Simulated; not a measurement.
**AsGaH₆O: density, localisation and related maps**

```xyz
9

Ga   -0.6152    0.9163   -0.3792
O     1.3627    0.0280   -0.6848
H    -1.1539    0.5732   -1.8209
H    -0.1948    2.3728    0.0225
H     1.4523   -0.6259    0.0194
As   -1.3390   -0.5642    1.4367
H     1.3732   -0.4598   -1.5154
H    -0.0233   -0.4122    2.1963
H    -0.8620   -1.8281    0.7255
```

The product side of a reaction path; geometry: PBE0-D4/def2-TZVP.

All numbers below come from RKS PBE0-D4/def2-TZVPP.

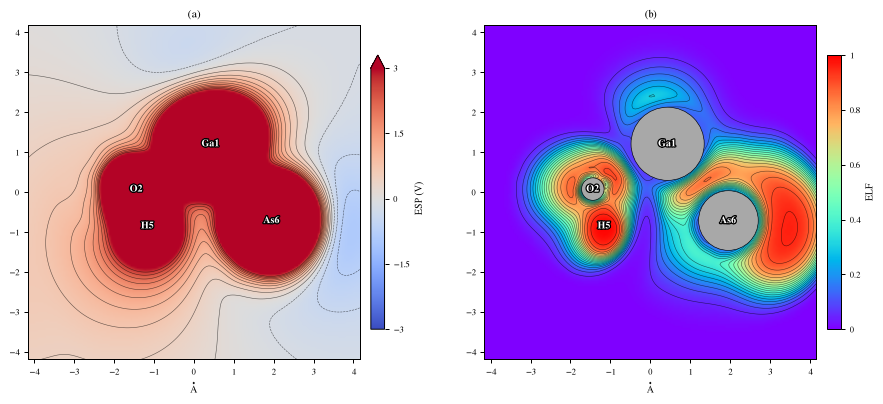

Figure 1. (a) electrostatic potential; (b) ELF on the plane of atoms O2, Ga1 and As6. Grey discs cover the atomic cores in the ELF map.

> Describe what can be read from this map.

Atoms in the plane: Ga, O, H and As. Ga–O (2.19 Å): the ELF peaks at about 0.90 in the valence shell of O, 0.6 Å from its nucleus, and is about 0.20 at the midpoint. Ga–As (2.45 Å): the ELF peaks at about 0.85 between the atoms; a shared electron pair. O–H (0.97 Å): the ELF climbs to about 1 towards the hydrogen, as it does in any bond to H; a covalent bond by its length. In this plane, outside the dense part of the molecule, the potential is most negative (−0.9 V) near As6.

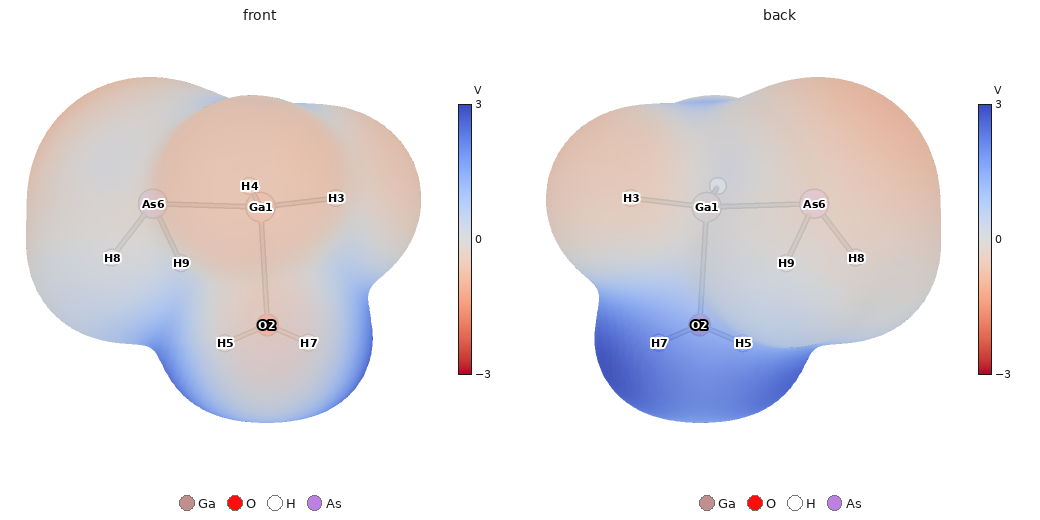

Figure 2. The electrostatic potential painted on the density surface at 0.001 e/bohr³, seen from the front and from behind; the colour scale runs from red (negative) to blue (positive).

> Which sites attract a positive test charge, and which a negative one?

A positive charge is drawn to the negative regions and a negative charge to the positive ones. The most negative region (about −0.8 V) lies over As6, the most positive (about +2.8 V) over H7.

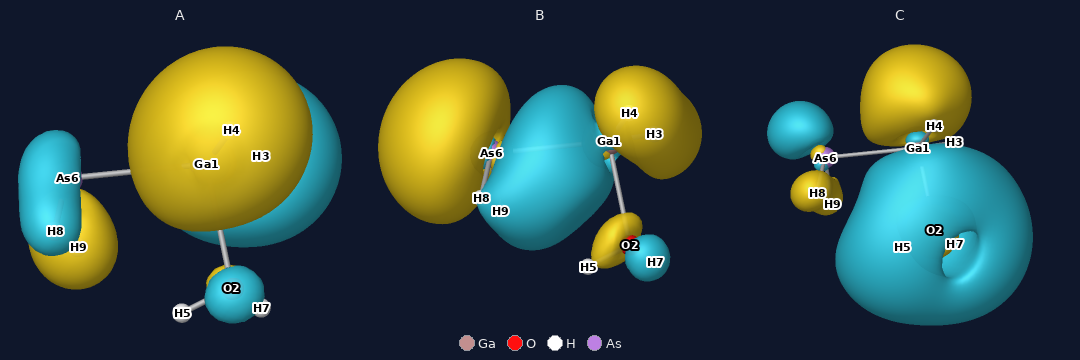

Figure 3. Three frontier orbitals at ±0.06 Å⁻³ᐟ² (yellow and cyan are the two phases), in no order.

> Order the three orbitals by energy and name them.

A is the HOMO−1 (−8.08 eV). It lies mainly on Ga1 (about 35 %), H4 (about 30 %) and H3 (about 25 %). B is the HOMO (−6.64 eV). It lies mainly on As6 (about 65 %) and Ga1 (about 20 %). C is the LUMO (−0.57 eV). By Hirshfeld shares it lies mainly on Ga1 (about 30 %), H7 (about 20 %), O2 (about 15 %), H5 (about 15 %) and As6 (about 5 %).

> What is the HOMO–LUMO gap?

6.07 eV between the orbital energies.

Cost: the PBE0-D4/def2-TZVPP run behind this (9 atoms in its input) took 2.9 s of wall time on 4 threads of Arm Neoverse V1. Command: `dft run in.yaml --threads 4 --pin off --events-out ev --progress --plain --max-ram 9574MiB`. The host was shared with other jobs. The program was a development build.
